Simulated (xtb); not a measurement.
**Energy and gradient calculation, with input and output: CH11BNSi2 (charge −1)**

System: CH11BNSi2, charge −1, multiplicity 3, SMILES C[BH2-]N([SiH3])[SiH3].
Method: GFN0-xTB (xtb 6.7.1).

The geometry is that of the parent species in another charge or spin state. The geometry comes from this level: GFN2-xTB.

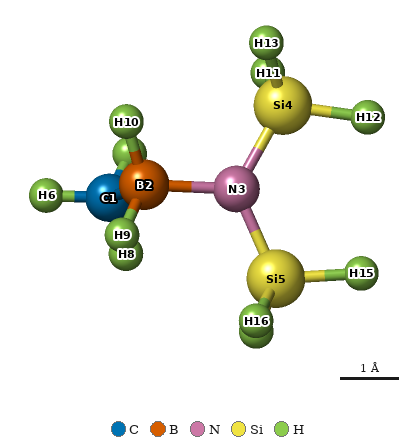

Figure 1. The structure as given in the input (ball-and-stick view, seen at a tilt; atoms are numbered from 1 in the order of the input). Bond lengths as drawn: B–C 1.64 Å, B–H 1.22 Å, B–N 1.60 Å, C–H 1.09 Å, H–Si 1.48 Å and N–Si 1.70 Å.

Input file (mol.xyz)
```
16

C      0.225520     1.664550    -1.135900
B      0.564810     1.080320     0.355030
N      0.007940    -0.419900     0.458720
Si     1.044040    -1.650250    -0.091220
Si    -1.632570    -0.587060     0.872600
H      0.584180     2.690670    -1.259610
H      0.689910     1.065870    -1.923230
H     -0.848940     1.675310    -1.333860
H      0.019760     1.745210     1.215580
H      1.765960     1.051090     0.544420
H      1.376420    -1.629800    -1.538380
H      0.428750    -2.980400     0.139290
H      2.339180    -1.675080     0.620910
H     -2.613050    -0.024290    -0.089900
H     -1.990420    -2.022450     0.983570
H     -1.961480     0.016210     2.181980
```

File .CHRG
```
-1
```

File .UHF
```
2
```

Command:
```bash
xtb mol.xyz --json --grad --gfn 0 --parallel 1 > mol.out 2> xtb.err
```

Log
```
* xtb version 6.7.1
   ID    Z sym.   atoms
    1    6 C      1
    2    5 B      2
    3    7 N      3
    4   14 Si     4, 5
    5    1 H      6-16

           -------------------------------------------------
          |                Calculation Setup                |
           -------------------------------------------------

          program call               : xtb mol.xyz --json --grad --gfn 0 --parallel 1
          coordinate file            : mol.xyz
          omp threads                :                     1

           -------------------------------------------------
          |                 G F N 0 - x T B                 |
           -------------------------------------------------

      * Hamiltonian:
        H0-scaling (s, p, d)           2.000000    2.486800    2.270000
        zeta-weighting                 1.000000
      * Dispersion:
        s8                             2.850000
        a1                             0.800000
        a2                             4.600000
        s9                             0.000000
      * Repulsion:
        kExp                           1.500000
        rExp                           1.000000
      * Coulomb:
        alpha                          0.000000
        third order                    atomic
        anisotropic                    false
      * Polar bond correction:
        rad-shift                      0.053700
        strength                      -0.012900
        en-exp                         3.484700
        en-scale                       0.509700

          ...................................................
          :                      SETUP                      :
          :.................................................:
          :  # basis functions                  54          :
          :  # atomic orbitals                  52          :
          :  # shells                           34          :
          :  # electrons                        32          :
          :  electronic temp.          300.0000000     K    :
          :  accuracy                    1.0000000          :
          :  -> integral cutoff          0.2500000E+02      :
          :  -> integral neglect         0.1000000E-07      :
          ...................................................
  Checking positiv definite overlap ...  done.

         #    Occupation            Energy/Eh            Energy/eV
      -------------------------------------------------------------
         1        2.0000           -0.6811012             -18.5337
       ...           ...                  ...                  ...
        11        2.0000           -0.4743209             -12.9069
        12        2.0000           -0.4682377             -12.7414
        13        2.0000           -0.4669765             -12.7071
        14        2.0000           -0.4632706             -12.6062
        15        2.0000           -0.4583726             -12.4730
        16        1.0000           -0.4355284             -11.8513
        17        0.9999           -0.2427654              -6.6060 (HOMO)
        18        0.0001           -0.2240375              -6.0964 (LUMO)
        19        0.0000           -0.2199675              -5.9856
        20        0.0000           -0.2182119              -5.9378
        21                         -0.2068970              -5.6300
        22                         -0.1856086              -5.0507
       ...                                ...                  ...
        52                          1.4147107              38.4962
      -------------------------------------------------------------
                  HL-Gap            0.0187279 Eh            0.5096 eV
             Fermi-level            0.0000000 Eh            0.0000 eV

 EHT (total)                   0 d,  0 h,  0 min,  0.004 sec
 EHT setup                      ...        0 min,  0.000 sec (  1.881%)
 Coordination number            ...        0 min,  0.000 sec (  0.767%)
 EEQ model density              ...        0 min,  0.000 sec (  1.037%)
 D4 Dispersion                  ...        0 min,  0.000 sec (  3.009%)
 Integral evaluation            ...        0 min,  0.001 sec ( 31.504%)
 Cholesky factorization         ...        0 min,  0.000 sec (  0.681%)
 Zeroth order Hamiltonian       ...        0 min,  0.000 sec (  9.272%)
 Gradient calculation           ...        0 min,  0.002 sec ( 48.977%)

         :::::::::::::::::::::::::::::::::::::::::::::::::::::
         ::                     SUMMARY                     ::
         :::::::::::::::::::::::::::::::::::::::::::::::::::::
         :: total energy             -17.557874957529 Eh    ::
         :: gradient norm              0.122442912480 Eh/a0 ::
         :: HOMO-LUMO gap              0.509610774992 eV    ::
         ::.................................................::
         :: H0 energy                -16.442551088915 Eh    ::
         :: repulsion energy           0.186210174957 Eh    ::
         :: electrostat energy        -1.269979179548 Eh    ::
         :: -> Gsolv                   0.000000000000 Eh    ::
         ::    -> Gsasa                0.000000000000 Eh    ::
         ::    -> Gshift               0.000000000000 Eh    ::
         :: dispersion energy         -0.005993885683 Eh    ::
         :: short-range corr.         -0.025560978339 Eh    ::
         :: add. restraining           0.000000000000 Eh    ::
         :: total charge              -1.000000000000 e     ::
         :::::::::::::::::::::::::::::::::::::::::::::::::::::

           -------------------------------------------------
          |                Property Printout                |
           -------------------------------------------------

    * Orbital Energies and Occupations

         #    Occupation            Energy/Eh            Energy/eV
      -------------------------------------------------------------
         1        2.0000           -0.6811012             -18.5337
       ...           ...                  ...                  ...
         5        2.0000           -0.5406497             -14.7118
         6        2.0000           -0.5305253             -14.4363
         7        2.0000           -0.5275189             -14.3545
         8        2.0000           -0.4918325             -13.3834
         9        2.0000           -0.4841753             -13.1751
        10        2.0000           -0.4791238             -13.0376
        11        2.0000           -0.4743209             -12.9069
        12        2.0000           -0.4682377             -12.7414
        13        2.0000           -0.4669765             -12.7071
        14        2.0000           -0.4632706             -12.6062
        15        2.0000           -0.4583726             -12.4730
        16        1.0000           -0.4355284             -11.8513
        17        0.9999           -0.2427654              -6.6060 (HOMO)
        18        0.0001           -0.2240375              -6.0964 (LUMO)
        19        0.0000           -0.2199675              -5.9856
        20        0.0000           -0.2182119              -5.9378
        21                         -0.2068970              -5.6300
        22                         -0.1856086              -5.0507
        23                         -0.1508451              -4.1047
        24                         -0.1062081              -2.8901
        25                         -0.1058918              -2.8815
        26                         -0.1041320              -2.8336
        27                         -0.1035981              -2.8190
        28                         -0.0997004              -2.7130
       ...                                ...                  ...
        52                          1.4147107              38.4962
      -------------------------------------------------------------
                  HL-Gap            0.0187279 Eh            0.5096 eV
             Fermi-level            0.0000000 Eh            0.0000 eV

     #   Z          covCN         q      C6AA      α(0)
     1   6 C        3.661    -0.228    28.304     7.718
     2   5 B        3.625    -0.064    36.478     9.713
     3   7 N        2.463    -0.903    46.238    10.176
     4  14 Si       3.752     0.636   132.667    21.277
     5  14 Si       3.753     0.636   132.662    21.276
     6   1 H        0.924    -0.021     3.458     2.908
     7   1 H        0.924     0.034     2.536     2.491
     8   1 H        0.924     0.034     2.532     2.488
     9   1 H        0.917     0.027     2.629     2.536
    10   1 H        0.917     0.027     2.630     2.537
    11   1 H        0.912    -0.194    10.397     5.044
    12   1 H        0.912    -0.197    10.599     5.092
    13   1 H        0.914    -0.198    10.653     5.105
    14   1 H        0.912    -0.194    10.366     5.036
    15   1 H        0.912    -0.197    10.605     5.094
    16   1 H        0.914    -0.198    10.647     5.104

 Mol. C6AA /au·bohr⁶  :       4716.234474
 Mol. C8AA /au·bohr⁸  :     150722.062391
 Mol. α(0) /au        :        113.592804

Wiberg/Mayer (AO) data.
largest (>0.10) Wiberg bond orders for each atom

 ---------------------------------------------------------------------------
     #   Z sym  total        # sym  WBO       # sym  WBO       # sym  WBO
 ---------------------------------------------------------------------------
     1   6 C    3.878 --     6 H    0.980     7 H    0.978     8 H    0.977
                             2 B    0.639     3 N    0.215
     2   5 B    3.200 --    10 H    0.824     9 H    0.823     3 N    0.795
                             1 C    0.639
     3   7 N    3.027 --     5 Si   0.957     4 Si   0.957     2 B    0.795
                             1 C    0.215
     4  14 Si   4.137 --     3 N    0.957    13 H    0.885    11 H    0.882
                            12 H    0.858     5 Si   0.396
     5  14 Si   4.137 --     3 N    0.957    16 H    0.884    14 H    0.882
                            15 H    0.858     4 Si   0.396
     6   1 H    0.986 --     1 C    0.980
     7   1 H    0.986 --     1 C    0.978
     8   1 H    0.987 --     1 C    0.977
     9   1 H    0.885 --     2 B    0.823
    10   1 H    0.884 --     2 B    0.824
    11   1 H    0.910 --     4 Si   0.882
    12   1 H    0.909 --     4 Si   0.858
    13   1 H    0.905 --     4 Si   0.885
    14   1 H    0.910 --     5 Si   0.882
    15   1 H    0.909 --     5 Si   0.858
    16   1 H    0.905 --     5 Si   0.884
 ---------------------------------------------------------------------------

Topologies differ in total number of bonds
Writing topology from bond orders to xtbtopo.mol

 dipole moment from electron density (au)
     X       Y       Z
   0.1497   1.8693  -1.5323  total (Debye):    6.155

           -------------------------------------------------
          | TOTAL ENERGY              -17.557874957529 Eh   |
          | GRADIENT NORM               0.122442912480 Eh/α |
          | HOMO-LUMO GAP               0.509610774992 eV   |
           -------------------------------------------------

------------------------------------------------------------------------
------------------------------------------------------------------------
 total:
 *  cpu-time:     0 d,  0 h,  0 min,  0.011 sec
 * ratio c/w:     1.000 speedup
 SCF:
 *  cpu-time:     0 d,  0 h,  0 min,  0.004 sec
 * ratio c/w:     1.000 speedup
```

Standard error
```
normal termination of xtb
```

Key numbers

```csv
quantity,value
outcome,converged
electrons treated,32
total energy,−17.557875 hartree
dispersion energy,−0.005994 hartree
basis functions,54
largest force,3.470 eV/Å
hardware,"1 thread of Intel Xeon (Granite Rapids), 128 GiB of memory available, shared host"
peak memory,0.068 GiB
```
